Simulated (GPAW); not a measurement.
BN: property calculation

System: BN (boron nitride), multiplicity 3.
Method: PBE/dzp, UKS, scalar-relativistic datasets (GPAW 26.7.0).

The run did not end well. The geometry comes from this level: GFN2-xTB.

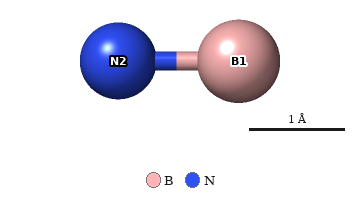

**Figure 1.** The structure as given in the input (ball-and-stick view, seen on its broad side; atoms are numbered from 1 in the order of the input). Bond lengths as drawn: B–N 1.27 Å.

The input (sp.py)
```python
import numpy as np
from ase.io import read
from ase.units import Debye
from gpaw import GPAW

atoms = read('run.xyz')
atoms.center(vacuum=4.5)
atoms.set_initial_magnetic_moments([1.0, 1.0])

calc = GPAW(mode='lcao',
            maxiter=150,
            basis='dzp',
            occupations={'name': 'fermi-dirac', 'width': 0.0, 'fixmagmom': True},
            xc='PBE',
            h=0.18,
            symmetry='off',
            txt='-')
atoms.calc = calc

energy = atoms.get_potential_energy()
print(f'Energy = {energy:.5f} eV')
forces = atoms.get_forces()
print('Forces (eV/Ang)')
for symbol, f in zip(atoms.symbols, forces):
    print(f'{symbol:2} {f[0]:9.4f} {f[1]:9.4f} {f[2]:9.4f}')
dipole = atoms.get_dipole_moment() / Debye
print(f'Dipole                  {np.linalg.norm(dipole):.3f} D')
print('Moments:', atoms.get_magnetic_moments().round(3))
```

File run.xyz
```
2

B      0.000000     0.000000     0.000000
N      0.000000     0.000000     1.268430
```

Machine: 1 thread of Arm Neoverse V1, 24 GiB of memory available, shared host.

Command:
```bash
python3 sp.py
```

The program's output
```
__  _  _
 | _ |_)|_||  |
 |__||  | ||/\| - 26.7.0

units:  Angstrom and eV
cores:  1
OpenMP: False

Versions:
  Python: 3.12.14
  ASE:    3.29.0
  Numpy:  2.5.5
  Scipy:  1.18.1
  Libxc:  7.0.0

        _gpaw.cpython-312-aarch64-linux-gnu.so

Input parameters:
  mode=LCAO(),
  basis={'default': 'dzp'},
  h=0.18,
  maxiter=150,
  occupations=Occupations(name='fermi-dirac', width=0.0, fixmagmom=True),
  symmetry=Symmetry(point_group=False, time_reversal=False),
  xc=XC(name='PBE')
       .---------------------.
      /|                     |
     / |                     |
    /  |                     |
   /   |                     |
  /    |                     |
 *     |                     |
 |     |                     |
 |     |                     |
 |     |       N             |
 |     |       B             |
 |     |                     |
 |     |                     |
 |     .---------------------.
 |    /                     /
 |   /                     /
 |  /                     /
 | /                     /
 |/                     /
 *---------------------*

Atoms  # Å, Bohr magnetons
|   | symbol |        x |        y |        z |    initial magnetic moments |
|---|--------|----------|----------|----------|-----------------------------|
| 0 |      B | 4.500000 | 4.500000 | 4.500000 | ( 0.0000,  0.0000,  1.0000) |
| 1 |      N | 4.500000 | 4.500000 | 5.768430 | ( 0.0000,  0.0000,  1.0000) |

Unit cell  # Å
| periodic |        x |        y |         z |   lengths |    angles |
|----------|----------|----------|-----------|-----------|-----------|
|       no | 9.000000 | 0.000000 |  0.000000 |  9.000000 | 90.000000 |
|       no | 0.000000 | 9.000000 |  0.000000 |  9.000000 | 90.000000 |
|       no | 0.000000 | 0.000000 | 10.268430 | 10.268430 | 90.000000 |

Number of symmetries: 1
Symmetry operations  # r_c * U_cc + t_c -> r_c
|   | kind |            matrix            |
|---|------|------------------------------|
| 0 |  E   |  1, 0, 0,  0, 1, 0,  0, 0, 1 |

BZ-sampling:
  Number of BZ points: 1
  Number of IBZ points: 1

  Monkhorst-Pack size: [1, 1, 1]
  Monkhorst-Pack shift: [0, 0, 0]

K-points  # in reciprocal-cell coordinates
|   |                                coordinates |     weight |
|---|--------------------------------------------|------------|
| 0 | (  0.00000000,   0.00000000,   0.00000000) | 1.00000000 |

basis functions: 26
Spin-components: 2 (collinear spins)
Bands:           8
Projectors:      10
Spin-degeneracy: 1
Datatype:        <class 'float'>

  Storage: CPU
  Wave functions: 3_328 bytes (3_328 per core)

Parallelization:
  kpt:    1
  domain: 1
  band:   1

Density:
  Valence electrons: 8.0
  Components: 2
  Grid points: [52 52 56]
  Charge: 0.0  # |e|

Potential:
  Grid points: [52 52 56]

species:
  B:
    name:    Boron
    Z:       5.0
    valence: 3
    core:    2
    charge:  0.0  # [|e|]
    file:    B.PBE.gz
    compensation charges:
      type: gauss
      rc: 0.20  # [Å]
      lmax: 2
    cutoffs:
      filter: 1.14  # [Å]
      core: 1.38  # [Å]
    projectors
    | kind |    occ | energy [eV] | rcut [Å] |
    |------|--------|-------------|----------|
    |   2s |  2.000 |      -9.443 |    0.635 |
    |   2p |  1.000 |      -3.606 |    0.635 |
    |    s |        |      17.768 |    0.635 |
    |    p |        |      23.605 |    0.635 |
    |    d |        |       0.000 |    0.635 |

    LCAO basis set for B:
      Name: dzp
      File: B.dzp.basis.gz
      Number of radial functions: 5
      Number of spherical harmonics: 13
        l=0, rc=6.6719 Bohr: 2s-sz confined orbital
        l=1, rc=8.2188 Bohr: 2p-sz confined orbital
        l=0, rc=3.7500 Bohr: 2s-dz split-valence wave
        l=1, rc=4.6094 Bohr: 2p-dz split-valence wave
        l=2, rc=8.2188 Bohr: d-type Gaussian polarization
      Number of RI-basis functions 0

  N:
    name:    Nitrogen
    Z:       7.0
    valence: 5
    core:    2
    charge:  0.0  # [|e|]
    file:    N.PBE.gz
    compensation charges:
      type: gauss
      rc: 0.18  # [Å]
      lmax: 2
    cutoffs:
      filter: 1.11  # [Å]
      core: 0.96  # [Å]
    projectors
    | kind |    occ | energy [eV] | rcut [Å] |
    |------|--------|-------------|----------|
    |   2s |  2.000 |     -18.583 |    0.603 |
    |   2p |  3.000 |      -7.089 |    0.529 |
    |    s |        |       8.629 |    0.603 |
    |    p |        |      20.123 |    0.529 |
    |    d |        |       0.000 |    0.577 |

    LCAO basis set for N:
      Name: dzp
      File: N.dzp.basis.gz
      Number of radial functions: 5
      Number of spherical harmonics: 13
        l=0, rc=4.8594 Bohr: 2s-sz confined orbital
        l=1, rc=6.0625 Bohr: 2p-sz confined orbital
        l=0, rc=2.6094 Bohr: 2s-dz split-valence wave
        l=1, rc=3.2656 Bohr: 2p-dz split-valence wave
        l=2, rc=6.0625 Bohr: d-type Gaussian polarization
      Number of RI-basis functions 0

Reference energy: -2151.211071  # eV

eigensolver:
  <gpaw.new.lcao.eigensolver.LCAOEigensolver object at 0xea9a35974530>
density mixing:
  MSR1-Mixer
  Pratt-step length: 0.05
  Maximum mixing coefficient: 0.75
  Old densities: 10
  SVD Regularization: 0.005
  Good broyden scale: 1.0
  Trust region scale: 1.0
  Backstep threshold: 4.0
  History deletion threshold: 6.0
  Fourier metric: weight=20.0, sigma=0.015

occupation numbers:
  Fixed magnetic moment: 2.000
  # Zero width

FastPoissonSolver using
    Stencil: 6*3+1=19 point O(h^6) finite-difference Laplacian
    FFT axes: []
    FST axes: [np.int64(0), np.int64(1), np.int64(2)]

xc functional:
  name: PBE with 2 nearest neighbor stencil
interpolation: tri-quintic # 5. degree polynomial

       .---------------------.
      /|                     |
     / |                     |
    /  |                     |
   /   |                     |
  /    |                     |
 *     |                     |
 |     |                     |
 |     |                     |
 |     |       N             |
 |     |       B             |
 |     |                     |
 |     |                     |
 |     .---------------------.
 |    /                     /
 |   /                     /
 |  /                     /
 | /                     /
 |/                     /
 *---------------------*

Atoms  # Å, Bohr magnetons
|   | symbol |        x |        y |        z |    initial magnetic moments |
|---|--------|----------|----------|----------|-----------------------------|
| 0 |      B | 4.500000 | 4.500000 | 4.500000 | ( 0.0000,  0.0000,  1.0000) |
| 1 |      N | 4.500000 | 4.500000 | 5.768430 | ( 0.0000,  0.0000,  1.0000) |

Unit cell  # Å
| periodic |        x |        y |         z |   lengths |    angles |
|----------|----------|----------|-----------|-----------|-----------|
|       no | 9.000000 | 0.000000 |  0.000000 |  9.000000 | 90.000000 |
|       no | 0.000000 | 9.000000 |  0.000000 |  9.000000 | 90.000000 |
|       no | 0.000000 | 0.000000 | 10.268430 | 10.268430 | 90.000000 |

Number of symmetries: 1
Symmetry operations  # r_c * U_cc + t_c -> r_c
|   | kind |            matrix            |
|---|------|------------------------------|
| 0 |  E   |  1, 0, 0,  0, 1, 0,  0, 0, 1 |

BZ-sampling:
  Number of BZ points: 1
  Number of IBZ points: 1

  Monkhorst-Pack size: [1, 1, 1]
  Monkhorst-Pack shift: [0, 0, 0]

K-points  # in reciprocal-cell coordinates
|   |                                coordinates |     weight |
|---|--------------------------------------------|------------|
| 0 | (  0.00000000,   0.00000000,   0.00000000) | 1.00000000 |

basis functions: 26
Spin-components: 2 (collinear spins)
Bands:           8
Projectors:      10
Spin-degeneracy: 1
Datatype:        <class 'float'>

  Storage: CPU
  Wave functions: 3_328 bytes (3_328 per core)

Parallelization:
  kpt:    1
  domain: 1
  band:   1

Density:
  Valence electrons: 8.0
  Components: 2
  Grid points: [52 52 56]
  Charge: 0.0  # |e|

Potential:
  Grid points: [52 52 56]

species:
  B:
    name:    Boron
    Z:       5.0
    valence: 3
    core:    2
    charge:  0.0  # [|e|]
    file:    B.PBE.gz
    compensation charges:
      type: gauss
      rc: 0.20  # [Å]
      lmax: 2
    cutoffs:
      filter: 1.14  # [Å]
      core: 1.38  # [Å]
    projectors
    | kind |    occ | energy [eV] | rcut [Å] |
    |------|--------|-------------|----------|
    |   2s |  2.000 |      -9.443 |    0.635 |
    |   2p |  1.000 |      -3.606 |    0.635 |
    |    s |        |      17.768 |    0.635 |
    |    p |        |      23.605 |    0.635 |
    |    d |        |       0.000 |    0.635 |

    LCAO basis set for B:
      Name: dzp
      File: B.dzp.basis.gz
      Number of radial functions: 5
      Number of spherical harmonics: 13
        l=0, rc=6.6719 Bohr: 2s-sz confined orbital
        l=1, rc=8.2188 Bohr: 2p-sz confined orbital
        l=0, rc=3.7500 Bohr: 2s-dz split-valence wave
        l=1, rc=4.6094 Bohr: 2p-dz split-valence wave
        l=2, rc=8.2188 Bohr: d-type Gaussian polarization
      Number of RI-basis functions 0

  N:
    name:    Nitrogen
    Z:       7.0
    valence: 5
    core:    2
    charge:  0.0  # [|e|]
    file:    N.PBE.gz
    compensation charges:
      type: gauss
      rc: 0.18  # [Å]
      lmax: 2
    cutoffs:
      filter: 1.11  # [Å]
      core: 0.96  # [Å]
    projectors
    | kind |    occ | energy [eV] | rcut [Å] |
    |------|--------|-------------|----------|
    |   2s |  2.000 |     -18.583 |    0.603 |
    |   2p |  3.000 |      -7.089 |    0.529 |
    |    s |        |       8.629 |    0.603 |
    |    p |        |      20.123 |    0.529 |
    |    d |        |       0.000 |    0.577 |

    LCAO basis set for N:
      Name: dzp
      File: N.dzp.basis.gz
      Number of radial functions: 5
      Number of spherical harmonics: 13
        l=0, rc=4.8594 Bohr: 2s-sz confined orbital
        l=1, rc=6.0625 Bohr: 2p-sz confined orbital
        l=0, rc=2.6094 Bohr: 2s-dz split-valence wave
        l=1, rc=3.2656 Bohr: 2p-dz split-valence wave
        l=2, rc=6.0625 Bohr: d-type Gaussian polarization
      Number of RI-basis functions 0

Reference energy: -2151.211071  # eV

eigensolver:
  <gpaw.new.lcao.eigensolver.LCAOEigensolver object at 0xea9a33730260>
density mixing:
  MSR1-Mixer
  Pratt-step length: 0.05
  Maximum mixing coefficient: 0.75
  Old densities: 10
  SVD Regularization: 0.005
  Good broyden scale: 1.0
  Trust region scale: 1.0
  Backstep threshold: 4.0
  History deletion threshold: 6.0
  Fourier metric: weight=20.0, sigma=0.015

occupation numbers:
  Fixed magnetic moment: 2.000
  # Zero width

FastPoissonSolver using
    Stencil: 6*3+1=19 point O(h^6) finite-difference Laplacian
    FFT axes: []
    FST axes: [np.int64(0), np.int64(1), np.int64(2)]

xc functional:
  name: PBE with 2 nearest neighbor stencil
interpolation: tri-quintic # 5. degree polynomial

Initialization done in: 2.738 s

convergence criteria:
- Maximum [total energy] change in last 3 cyles: 0.0005 eV / valence electron
- Maximum integral of absolute [dens]ity change: 0.0001 electrons / valence electron
- Maximum integral of absolute [eigenst]ate change: 4e-08 eV^2 / valence electron
maximum number of iterations: 150

SCF iterations
|iter     |     time |      energy | eigst |  dens |  magmom |
|---------|----------|-------------|-------|-------|---------|
|iter:   1| 00:00:03 |   -8.330129 |      c|       |  +1.9987|
|iter:   2| 00:00:03 |   -8.161591 |      c| -0.47 |  +1.9987|
|iter:   3| 00:00:04 |   -7.916446 |      c| -0.50 |  +1.9995|
|iter:   4| 00:00:05 |   -7.984290 |      c| -0.96 |  +1.9998|
|iter:   5| 00:00:05 |   -7.986140 |      c| -1.30 |  +2.0000|
|iter:   6| 00:00:06 |   -7.987424c|      c| -1.96 |  +2.0000|
|iter:   7| 00:00:06 |   -7.987561c|      c| -2.43 |  +2.0000|
|iter:   8| 00:00:07 |   -7.987606c|      c| -2.81 |  +2.0000|
|iter:   9| 00:00:08 |   -7.987617c|      c| -3.12 |  +2.0000|
|iter:  10| 00:00:08 |   -7.987624c|      c| -3.28 |  +2.0000|
[... 130 lines of further cycles ...]
|iter: 141| 00:01:38 |   -7.985997c|      c| -1.75 |  +2.0000|
|iter: 142| 00:01:38 |   -7.984277c|      c| -1.73 |  +2.0000|
|iter: 143| 00:01:39 |   -7.978469 |      c| -1.61 |  +2.0000|
|iter: 144| 00:01:40 |   -7.978439 |      c| -1.44 |  +2.0000|
|iter: 145| 00:01:40 |   -7.978407c|      c| -1.44 |  +2.0000|
|iter: 146| 00:01:41 |   -7.978373c|      c| -1.44 |  +2.0000|
|iter: 147| 00:01:42 |   -7.988033 |      c| -1.44 |  +2.0000|
|iter: 148| 00:01:42 |   -7.988027 |      c| -3.12 |  +2.0000|
|iter: 149| 00:01:43 |   -7.988030c|      c| -3.02 |  +2.0000|
|iter: 150| 00:01:44 |   -7.988045c|      c| -3.00 |  +2.0000|
gpaw.KohnShamConvergenceError
```

Outcome

- outcome: not converged
- wall time: 1.7 min
- peak memory: 0.57 GiB

The run did not converge. Its last values are not results.
